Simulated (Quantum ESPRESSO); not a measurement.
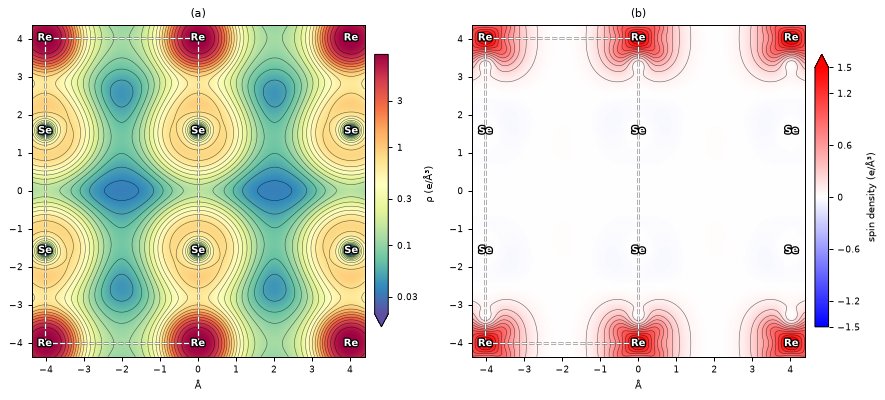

*ReSe₂. (a) valence electron density; (b) magnetisation density (up minus down) on the (101) plane of the conventional cell.*

Space group C2/m; a generated structure, not necessarily the stable one; built by placing these elements on a known structure type; not relaxed (largest force 1.8 eV/Å); computed pressure about 10 GPa in this cell; spin-polarised.

Theory: Quantum ESPRESSO Kohn-Sham DFT of a periodic cell, PBE, DFT+U, JTH 2.0 PBE in Quantum ESPRESSO.

Core electrons are replaced by pseudopotentials, and the valence fields are smoothed inside the atomic spheres.

What do the fields say about this system?

The section cuts through Re and Se sites. Re–Se (2.45 Å): the density is about 0.65 e/Å³ at the midpoint. Between the atoms the lowest density in this plane is 0.03 e/Å³. The spin density sits on Re: +2.3 μB (×2) in one cell of 6 atoms, with smaller moments on Se (up to −0.11 μB): parallel moments, as they must be, since the calculation's own cell holds one magnetic site. The cell of the calculation (3 atoms) carries 3.0 μB of net spin moment.

Cost: the PBE+U single point behind this (3 atoms in its input) took 40 s on one thread of Arm Neoverse V2. The host was shared, so the time is rough. Quantum ESPRESSO was version 7.5.
